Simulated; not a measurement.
Run report: CoWO3, band-structure calculation

The run: band-structure calculation of CoWO3 (5 atoms in the cell). Method and program: DFT with PBEsol, PAW plane waves, no spin polarisation.

The structure is a generated one, with these elements put on the sites of a known structure type; it need not be a known phase.

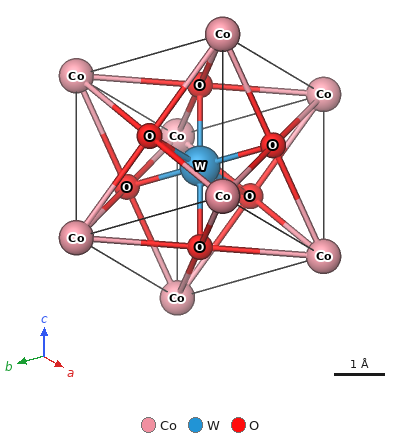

Fig. 1: The input geometry (ball-and-stick view of the cell of the calculation, seen at an oblique angle).

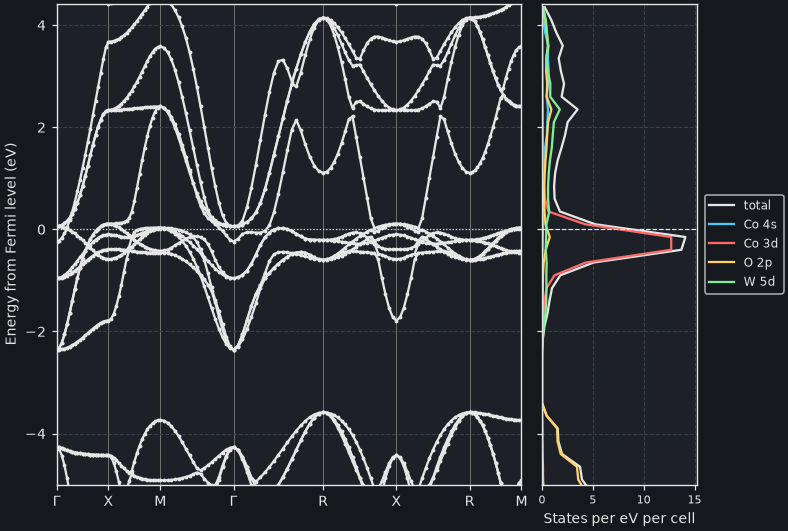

Fig. 2: Band structure along Γ–X–M–Γ–R–X–R–M and density of states (projected on Löwdin-orthogonalised atomic shells), with energies from the Fermi level. Bands cross the Fermi level: a metal at this level of theory.

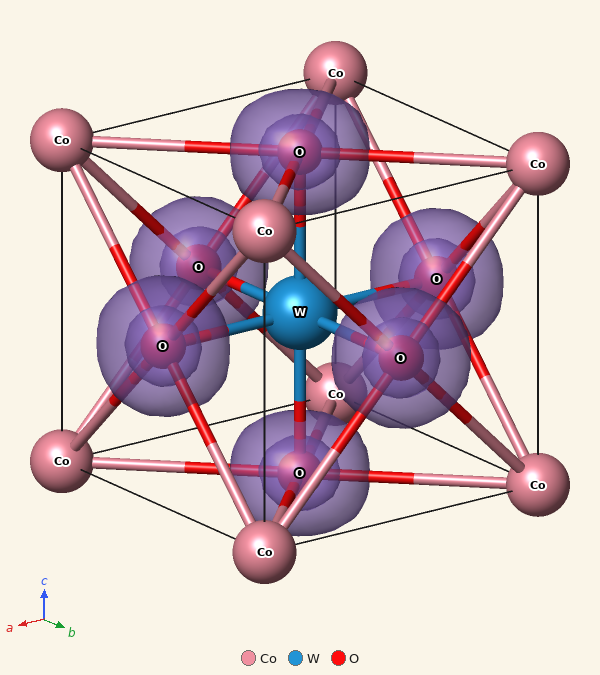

Fig. 3: Isosurface of the electron localisation function at 0.75 (purple), seen at an oblique angle. Core shells and regions of very low density are left out. Sticks mark near contacts. The outline is the cell set on symmetry axes. Along the contacts the grid gives the following. W–O (1.81 Å): the ELF peaks at about 0.85 in the valence shell of O, 0.5 Å from its nucleus, and drops to about 0.25 between the two atoms (a polar contact without a shared pair, in a metal). The fields are those of the smooth PAW valence density.

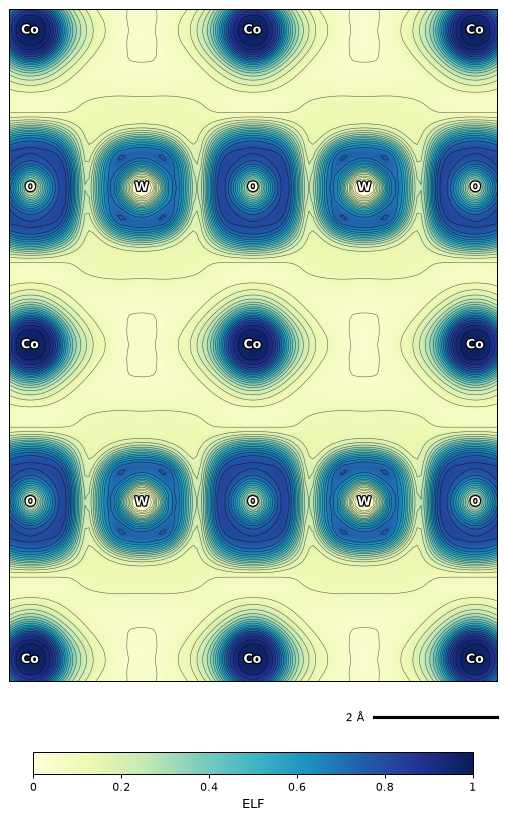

Fig. 4: Electron localisation function on the (101) plane of the conventional cell. Atoms in the plane: Co, W and O. W–O (1.81 Å): the ELF peaks at about 0.85 in the valence shell of O, 0.5 Å from its nucleus, and drops to about 0.25 between the two atoms; no shared pair; the contact is polar. The strong features right at Co and W lie inside the PAW spheres (semicore, d or f shells) and say nothing about bonding.

The input that produced these results follows, with the program's output.

## Input
```yaml
crystal:
  lattice:
    - [3.61493955, 0.0, 0.0]
    - [0.0, 3.61493955, 0.0]
    - [0.0, 0.0, 3.61493955]
  atoms:
    - { symbol: Co, position: [0.0, 0.0, 0.0] }
    - { symbol: W, position: [0.5, 0.5, 0.5] }
    - { symbol: O, position: [0.5, 0.5, 0.0] }
    - { symbol: O, position: [0.0, 0.5, 0.5] }
    - { symbol: O, position: [0.5, 0.0, 0.5] }
  symmetry: { tolerance: 0.0003 }
kpoints:
  mp_grid: { grid: [9, 9, 9], shift: [0, 0, 0] }
  band_path:
    path:
      - [0.0, 0.0, 0.0]
      - [0.0, 0.5, 0.0]
      - [0.5, 0.5, 0.0]
      - [0.0, 0.0, 0.0]
      - [0.5, 0.5, 0.5]
      - [0.0, 0.5, 0.0]
      - [0.5, 0.5, 0.5]
      - [0.5, 0.5, 0.0]
    npoints: 20
magnetization:
  spin_polarized: false
scf:
  occupations: { method: fermi_dirac }
  lower_state_search: "off"
  max_iter: 200
hamiltonian:
  pseudopotentials: { kind: paw }
  xc: pbesol
basis:
  ecutwfc: 420
  fft_grid_basis: typed
output:
  forces: true
  stress: true
  eigenvalues: true
  bader: true
  populations: true
  elf: true
  write_potential: true
  volumetric_format: npy
  dos:
    e_range: [-12, 8]
    de: 0.05
    projected: { site_lists: { Co: [Co], O: [O], W: [W] } }
  write_density: true
checkpoint:
  read: saved_state
```

Launch command:
```bash
dft run input.yaml --threads 1 --pin off --max-ram 2560MiB --backend cpu --events-out ev --progress --plain --runs-dir out
```

## What the program printed
```
Warning: checkpoint.read: basis.xc_grid differs: saved 1, current 2 (points along each axis for each point of the dense box; where the key is left out runs that use forces, runs that use the stress, dielectric runs by a finite field, finite-displacement phonons, runs of phonons.displacement_patterns under a GGA or a meta-GGA, phonons by method: dfpt, dielectric runs by the response, runs on support functions, runs on PAW files under a meta-GGA or a hybrid on one, runs at kind: all_electron or under a hybrid on a GGA, runs under a text's formulas of a gradient, and runs on PAW files that evaluate rPW86 or Becke's exchange or LYP's correlation can take a finer level, which can go by the root key accuracy; a number is taken as typed: the saved number, typed, holds this deck to the state's level, where the deck is accepted there); the SCF iterates at this deck's level from the saved density; a trajectory continued from that state goes on on another energy surface; basis.xc_grid: 1, typed and accepted, keeps it on the saved one
Engine: dft, aarch64-unknown-linux-gnu
Pseudopotentials: kind: paw
Pseudopotential: Co, paw, valence charge 17, recommended cutoff 420 eV (normal), Co.paw
Pseudopotential: W, paw, valence charge 14, recommended cutoff 420 eV (normal), W.paw
Pseudopotential: O, paw, valence charge 6, recommended cutoff 420 eV (normal), O.paw
Functional definition: PBEsol
  exchange = pbesol_x
  correlation = pbesol_c
Crystal: 5 atoms, lattice volume = 47.239 Å³
Basis set: ecut = 420 eV, 925 PW (Γ), exchange–correlation on 50×50×50 points (8 copies of the dense FFT grid, shifted against one another)
Bands: 30, of which v1, the nominal top of the filled ones, is band 25 counted from 1 (24 counted from 0)
Symmetry: 48 space group operations
Space group: Pm-3m (ITA 221), of the structure as read, at distance tolerance 1.1e-3 Å
k-points: 35 of 729
Non-local potential: Co, projectors of the file, l = 0: 3, l = 1: 2, l = 2: 3, l = 3: 1
Non-local potential: W, projectors of the file, l = 0: 3, l = 1: 2, l = 2: 2, l = 3: 1
Non-local potential: O, projectors of the file, l = 0: 2, l = 1: 2, l = 2: 1
PAW form: soft (Blöchl's): semilocal exchange-correlation on the pseudo side does not see the compensation charge
PAW frozen core: Co, regenerated for the run's functional, and the local potential with it (the file was generated under x = pbe(κ = 0.804, μ = 0.2195149727645171), c = pbe(β = 0.06672455060314922))
PAW frozen core: W, regenerated for the run's functional, and the local potential with it (the file was generated under x = pbe(κ = 0.804, μ = 0.2195149727645171), c = pbe(β = 0.06672455060314922))
PAW frozen core: O, regenerated for the run's functional, and the local potential with it (the file was generated under x = pbe(κ = 0.804, μ = 0.2195149727645171), c = pbe(β = 0.06672455060314922))
PAW one-centre angular grid: Co, 590 points (default); XC on 64 Gauss nodes
PAW one-centre angular grid: W, 590 points (default); XC on 64 Gauss nodes
PAW one-centre angular grid: O, 110 points (default); XC on 64 Gauss nodes
Initial density: read from a saved state, or passed on in memory by an earlier SCF of this step, an earlier step, the calling program or the single point that the run made first
Initial wavefunctions: pseudopotential atomic-orbital guess
Functional: x = pbesol(κ = 0.804, μ = 0.12345679012345678), c = pbesol(β = 0.046)
iter 1 solved again at ethr=7.28e-7 eV; its pass at ethr=3.10e-3 eV (dr2=3.57e-4 eV) is discarded
SCF iter   1: F=—  HF=-17027.032683 eV  |F-HF|=—  |Δ(HF+E_count)|=         —  Δρ=1.67e-3  dr2=3.23e-4  ethr=7.28e-7  ⟨swp⟩=3.0  Hψ=6475  notcnv=0
preconditioner: auto → Kerker (q_TF=auto, 2.745 Å⁻¹)  [metal: Δε(μ)=0.005 eV  Ē_g=10.561 eV  σ=0.100 eV  W_gap=0.01  n_scr=18 (ndim 8)  ℏωp=31.0 eV  f_vac=0.000  D(μ)=10.06/eV (n_scr^D=178)]
SCF iter   2: F=—  HF=-17027.032908 eV  |F-HF|=—  |Δ(HF+E_count)|=   2.25e-4  Δρ=7.72e-4  dr2=7.62e-5  ethr=6.58e-7  ⟨swp⟩=1.0  Hψ=1050  notcnv=0
SCF iter   3: F=—  HF=-17027.032177 eV  |F-HF|=—  |Δ(HF+E_count)|=   7.31e-4  Δρ=1.24e-4  dr2=3.60e-6  ethr=1.56e-7  ⟨swp⟩=2.2  Hψ=1489  notcnv=0
iter 4 did not close the SCF: its close was put off for the readings that it lacked (scf_convergence_deferred on its scf_iter line)
SCF iter   4: F=-17027.032180 eV  HF=-17027.032180 eV  |F-HF|=4.31e-8  |Δ(HF+E_count)|=   3.46e-6  Δρ=2.05e-5  dr2=9.63e-8  ethr=7.34e-9  ⟨swp⟩=2.0  Hψ=1909  notcnv=0
iter 5 did not close the SCF: its close was put off for the readings that it lacked (scf_convergence_deferred on its scf_iter line)
SCF iter   5: F=-17027.032180 eV  HF=-17027.032180 eV  |F-HF|=7.13e-9  |Δ(HF+E_count)|=   6.30e-8  Δρ=7.18e-6  dr2=2.60e-8  ethr=1.97e-10  ⟨swp⟩=2.0  Hψ=1253  notcnv=0
SCF iter   6: F=-17027.032180 eV  HF=-17027.032180 eV  |F-HF|=1.52e-8  |Δ(HF+E_count)|=   4.99e-9  Δρ=5.94e-6  dr2=1.59e-8  ethr=5.30e-11  ⟨swp⟩=6.3  Hψ=6250  notcnv=0
SCF 1 converged in 6 iterations: F = -17027.032180 eV  dr2 = 1.59e-8
  greatest PAW one-centre occupation: 1.004 electrons in one spin orbital (limit 2), on the Co atom at site 0 (counted from 0), in its partial waves of l = 1
NSCF: frozen V_eff on 141 k-points
SCF converged after 6 iterations
Free energy (F): -17027.032180 eV
Harris-Foulkes:  -17027.032180 eV  (|F-HF|=1.52e-8)
Internal energy: -17026.717095 eV  (E = F + TS)
E sigma→0 (E₀):  -17026.874638 eV
Entropy (-TS):   -0.315086 eV (-63.017 meV/atom)
Fermi energy:    16.756418 eV
--- Per-component energies (eV) ---
  E_band       = -361.999544
  E_kinetic    = 1449.675090
  E_local      = -4841.348118  (includes V_loc(G=0)·N_el)
  E_nonlocal   = 632.582419
  E_hartree    = 1935.279182
  E_xc         = -640.991757
  E_vxc        = -722.693149  (∫ρ·V_xc dr)
  E_paw        = -10394.179935  (= ΣΔE_a)
  E_vpaw       = -750.789641  (= ΣTr[D̂ρ^β])
  E_aug_tail   = 0.007828  (compensation charges beyond the density's cutoff)
  E_ewald      = -5168.257878
  E_core_change = 0.516075  (= ΣΔE_core)
  E_smearing   = -0.315086  (= −TS)
  E_closure    = 0.000000  (closes the sum)
  Σ components = -17027.032180   (vs F -17027.032180, Δ=0.00e0)
--- Forces (eV/Å), atoms counted from 1 ---
  atom   1  Co    -0.00000000    -0.00000000    -0.00000000
  atom   2  W      0.00000000    -0.00000000     0.00000000
  atom   3  O      0.00000000     0.00000000    -0.00000000
  atom   4  O      0.00000000     0.00000000     0.00000000
  atom   5  O     -0.00000000    -0.00000000     0.00000000
  max |Σ_I F_I| component: 7.36e-29 eV/Å
--- Stress (GPa, compression-positive) ---
       68.274000      -0.000000       0.000000
        0.000000      68.274000       0.000000
        0.000000       0.000000      68.274000
  P = ⅓ Tr σ = 68.2740 GPa (682.740 kbar)
--- Band table (eV; the first three rows and the last of 35) ---
  k-point 0: bands = ["-76.6590", "-59.1134", "-40.2062", "-40.2062", "-40.2062", "-23.8010", "-23.8010", "-23.8010", "-5.9423", "-4.8691", "-4.8691", "9.8306", "9.8306", "9.8306", "11.6128", "11.6128", "11.6128", "12.4905", "12.4905", "12.4905", "14.3980", "14.3980", "14.3980", "15.7993", "15.7993", "16.5186", "16.8165", "16.8165", "16.8165", "21.9846"]
  k-point 1: bands = ["-76.6589", "-59.1133", "-40.2065", "-40.2062", "-40.2062", "-23.8225", "-23.7999", "-23.7999", "-5.8520", "-4.8629", "-4.7388", "9.5511", "9.7595", "9.7595", "11.2750", "11.2750", "11.4841", "11.7609", "12.4187", "12.4187", "14.4483", "14.9917", "14.9917", "15.8634", "15.9225", "16.7581", "16.8542", "16.9442", "16.9442", "21.9859"]
  k-point 2: bands = ["-76.6589", "-59.1131", "-40.2071", "-40.2061", "-40.2061", "-23.8762", "-23.7970", "-23.7970", "-5.6816", "-4.8473", "-4.3044", "8.6427", "9.5272", "9.5272", "10.4753", "10.7467", "10.7467", "11.1892", "12.3673", "12.3673", "14.5886", "15.9866", "15.9866", "16.0251", "16.2016", "16.5969", "17.4095", "17.4095", "17.6963", "21.9886"]
  k-point 34: bands = ["-76.6589", "-59.1113", "-40.2079", "-40.2079", "-40.2079", "-23.9528", "-23.9526", "-23.9526", "-2.9370", "-2.8936", "-2.8936", "5.9651", "5.9651", "6.4845", "6.5276", "6.5276", "6.8429", "13.0448", "13.0448", "13.1186", "16.1837", "16.2193", "16.2193", "16.5507", "16.5507", "18.0391", "20.6658", "20.7489", "20.7489", "25.3174"]
--- Löwdin populations: 5 sites ---
  site symbol       q [e]
     0     Co     16.3463
     1      W     12.5696
     2      O      6.6113
     3      O      6.6113
     4      O      6.6113
  spilling = 0.005106 (of n_electrons = 49.000000)
--- Bader charges: 5 sites ---
  site symbol  charge [e]  shift [e]
     0     Co      0.7497     0.0005
     1      W      2.8418     0.0140
     2      O     -1.1972     0.0048
     3      O     -1.1972     0.0048
     4      O     -1.1972     0.0048
  estimated error of the sums over rays = 5.4e-4 e
```

## Results in brief

```json
{"quantity": "outcome", "value": "converged"}
{"quantity": "space group (tolerance 0.01 Å)", "value": "Pm-3m (221)"}
{"quantity": "electrons treated", "value": "49"}
{"quantity": "free energy", "value": "−17027.0322 eV"}
{"quantity": "Fermi energy", "value": "16.756 eV"}
{"quantity": "pressure", "value": "68.27 GPa"}
{"quantity": "electronic character", "value": "metal"}
{"quantity": "largest force (length of the vector)", "value": "under 0.001 eV/Å"}
{"quantity": "hardware", "value": "1 thread of Arm Neoverse V1, 24 GiB of memory available, shared host"}
{"quantity": "wall time", "value": "67 s"}
{"quantity": "peak memory", "value": "0.39 GiB"}
```

## Notes

The run has no spin polarisation, so a magnetic state may lie lower. Spin–orbit coupling is left out, which matters for W. The cell is under a pressure of 68 GPa at this level, so it is not at its equilibrium volume.
